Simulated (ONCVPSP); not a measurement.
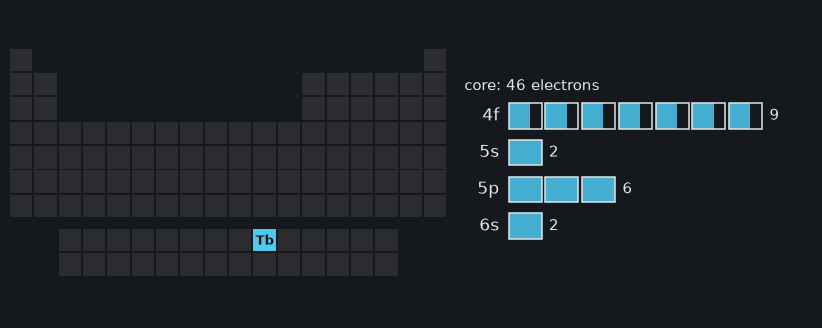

Figure 1. Left, the place of terbium in the periodic table; right, the valence shells of the reference configuration: a box for each of the 2l + 1 orbitals, shaded by the share of the shell that is filled, with the electron count at the right.

Pseudopotential generation, with input and output: Tb

System: terbium (Tb, Z = 65), core [Kr] 4d10, reference valence 4f9 5s2 5p6 6s2, valence charge 19.
Method: ONCV potential, PBE, fully relativistic, made with ONCVPSP 4.0.1.

**Input file**
```
# ATOM AND REFERENCE CONFIGURATION
# atsym  z   nc   nv     iexc    psfile
  Tb 65.00    9    4        4      upf
#
#   n    l    f
    1    0    2.00
    2    0    2.00
    2    1    6.00
    3    0    2.00
    3    1    6.00
    3    2   10.00
    4    0    2.00
    4    1    6.00
    4    2   10.00
    4    3    9.00
    5    0    2.00
    5    1    6.00
    6    0    2.00
#
# PSEUDOPOTENTIAL AND OPTIMIZATION
# lmax
    3
#
#   l,   rc,      ep,       ncon, nbas, qcut
    0    1.80    0.00    4    7    6.20
    1    2.20    0.00    5   10    6.40
    2    2.00    0.46    5    8    5.00
    3    0.80    0.00    5   10   24.70
#
# LOCAL POTENTIAL
# lloc, lpopt,  rc(5),   dvloc0
    4    3    0.55   -1.00
#
# VANDERBILT-KLEINMAN-BYLANDER PROJECTORs
# l, nproj, debl
    0    2    0.90
    1    1    3.30
    2    2    1.00
    3    3    0.60
#
# MODEL CORE CHARGE
# icmod, fcfact, rcfact
    0    0.00    0.00
#
# LOG DERIVATIVE ANALYSIS
# epsh1, epsh2, depsh
   -3.00    5.00    0.02
#
# OUTPUT GRID
# rlmax, drl
    6.00    0.01
#
# TEST CONFIGURATIONS
# ncnf
    4
# nvcnf
#   n    l    f
    4
    4    3    9.00
    5    0    2.00
    5    1    6.00
    6    0    1.00
#
    4
    4    3    9.00
    5    0    2.00
    5    1    6.00
    6    0    0.00
#
    4
    4    3    8.00
    5    0    2.00
    5    1    6.00
    6    0    0.00
#
    5
    4    3    9.00
    5    0    2.00
    5    1    6.00
    6    0    0.00
    6    1    1.00
#
```

Hardware: 1 CPU thread, shared host.

Command:
```bash
oncvpspr.x < Tb.dat > Tb.out
```

**Log (extracts)**
```
ONCVPSP  (Optimized Norm-Conservinng Vanderbilt PSeudopotential)
relativistic version 4.0.1

ONCVPSP  (Optimized Norm-Conservinng Vanderbilt PSeudopotential)
relativistic version 4.0.1 03/01/2019

While it is not required under the terms of the GNU GPL, it is
suggested that you cite D. R. Hamann, Phys. Rev. B 88, 085117 (2013)
in any publication utilizing these pseudopotentials.

relatom: ldiracfb convergence ERROR n,l,kap,iter,ierr=   4   3  -4   4  -1
```

**Outcome**

- outcome: refused by the program

**What went wrong**

The generator stopped with the message “relatom: ldiracfb convergence ERROR n,l,kap,iter,ierr= 4 3 -4 4 -1”.

The ONCVPSP run behind this lasted 0.1 s of wall time on one thread (processor not recorded).
